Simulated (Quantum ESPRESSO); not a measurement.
# Dipole at the next field: honeycomb InAs, 3 layers, AB stacking

Method. Quantum ESPRESSO 7.5, LDA, GBRV ultrasoft; sawtooth field along the normal with dipole correction, ions clamped, threshold 1e-9 Ry; cell area 16.319 Å².

| field (V/Å) | dipole (e Å a cell) |
| --- | --- |
| 0 | 0.18783 |
| 0.1 | 0.28242 |
| 0.2 | 0.37692 |

**Question.** What is the dipole at −0.2 V/Å, and what electrostatic thickness 4πα/A follows from the rows?

**Worked estimate.** The slope is (0.37692 − (0.18783))/0.2 = 0.9454 e Å²/V, so 4πα/A = 180.95 × 0.9454/16.319 = 10.48 Å. Linear response gives p = 0.18783 + 0.9454 × (−0.2) = −0.00126 e Å; a parabola through the three rows gives −0.00162.

**The withheld run.** p = −0.00252 e Å. The line misses by 0.7 % of the induced dipole and the parabola by 0.5 %. The response is linear over this range.

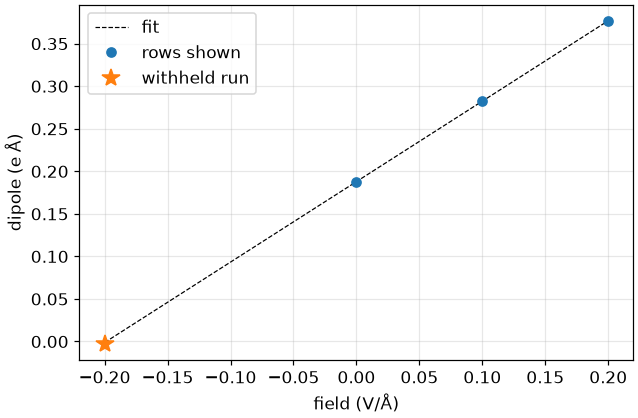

The rows shown, the fit and the withheld run.

**Limits.** Electrons alone respond; local and semilocal functionals tend to overscreen.

Wall times in the study that this comes from, which may hold more runs than are used here (Quantum ESPRESSO's pw.x, SCF, LDA, InAs, 6 atoms, k-mesh 6×6×1, cutoff 40 Ry): 4 runs, 85 s to 2 min each, on 4 MPI ranks of Arm Neoverse V2, shared host.
